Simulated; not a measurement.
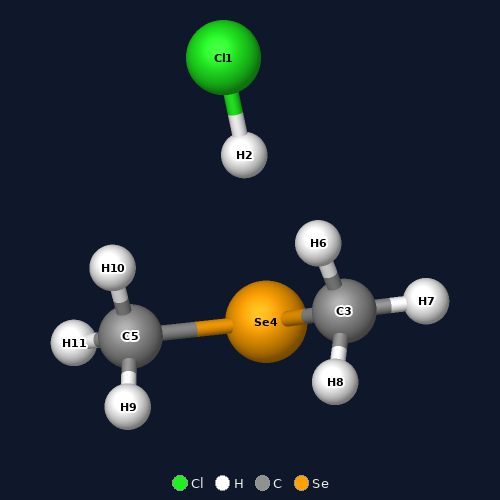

The system is the pair ClH···C₂H₆Se; the picture shows the reference structure. The turn is about an axis along (−0.90, 0.06, −0.44) in the frame of the relaxed pair, normal to the line between the partners. First axis: distance Se4···H2. Second axis: turn of Cl1, H2 about its own atom H2. The scan uses an 11 × 10 grid. At 14 points there is no value (left out of the scan, as a rule where atoms come close). Points are written as (first, second). Energies: kJ/mol, counted from the two partners far apart, frozen as in the relaxed pair, each in its own basis (no counterpoise correction). All numbers below come from RKS PBE0-D4/def2-SVPD.

Its coordinates:

```yaml
atoms:
  - { symbol: Cl, position_ang: [0.5706, -0.4674, -2.8987] }
  - { symbol: H, position_ang: [-0.2926, -0.2213, -1.8996] }
  - { symbol: C, position_ang: [-0.2228, -1.3514, 0.7255] }
  - { symbol: Se, position_ang: [-1.2203, 0.1610, 0.0292] }
  - { symbol: C, position_ang: [0.1453, 1.5058, 0.3358] }
  - { symbol: H, position_ang: [0.6972, -1.4932, 0.1436] }
  - { symbol: H, position_ang: [-0.8582, -2.2395, 0.6225] }
  - { symbol: H, position_ang: [0.0122, -1.1921, 1.7852] }
  - { symbol: H, position_ang: [0.3674, 1.5801, 1.4076] }
  - { symbol: H, position_ang: [1.0521, 1.2541, -0.2294] }
  - { symbol: H, position_ang: [-0.2511, 2.4639, -0.0219] }
```

Range: distance Se4···H2 from 1.826 to 4.426 Å; turn of Cl1, H2 about its own atom H2 from −180 to 144°.

> Predict the map.

The lowest grid point is at (2.099 Å, 0°), −43 kJ/mol from the two partners far apart, frozen as in the relaxed pair, each in its own basis (no counterpoise correction). It is the only kind of minimum in the scanned range. The highest grid point, (1.826 Å, −108°), lies 1661 kJ/mol above the lowest.

| second ↓, first → | 1.826 | 1.930 | 2.099 | 2.308 | 2.547 | 2.812 | 3.098 | 3.404 | 3.729 | 4.070 | 4.426 |
| --- | --- | --- | --- | --- | --- | --- | --- | --- | --- | --- | --- |
| 144 | – | – | – | – | 1482 | 895 | 446 | 189 | 67 | 17 | 0 |
| 108 | 1613 | 1326 | 924 | 560 | 296 | 135 | 50 | 12 | −2 | −5 | −5 |
| 72 | 256 | 183 | 101 | 41 | 7 | −9 | −13 | −12 | −9 | −7 | −5 |
| 36 | 8 | −10 | −26 | −32 | −31 | −26 | −20 | −14 | −10 | −7 | −5 |
| 0 | −25 | −36 | −43 | −42 | −36 | −29 | −21 | −15 | −11 | −7 | −5 |
| −36 | 8 | −10 | −26 | −32 | −31 | −26 | −20 | −14 | −10 | −7 | −5 |
| −72 | 257 | 184 | 101 | 41 | 7 | −9 | −13 | −12 | −9 | −7 | −5 |
| −108 | 1619 | 1332 | 928 | 562 | 298 | 136 | 51 | 13 | −2 | −5 | −5 |
| −144 | – | – | – | – | 1487 | 899 | 447 | 190 | 67 | 17 | 0 |
| −180 | – | – | – | – | – | – | 891 | 372 | 132 | 34 | 1 |

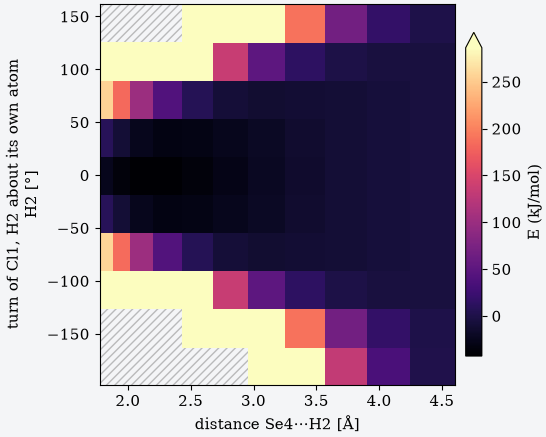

Drawn: one coloured cell a grid point, one colour for all values above the top of the scale, hatched blanks where no value was computed.

Each point was launched as `dft run input.yaml --threads 1 --pin off --max-ram 2560MiB --backend cpu --events-out ev --progress --plain --runs-dir out`. The whole map (96 points run) took 40 min on 1 thread of Arm Neoverse N1 (shared host).
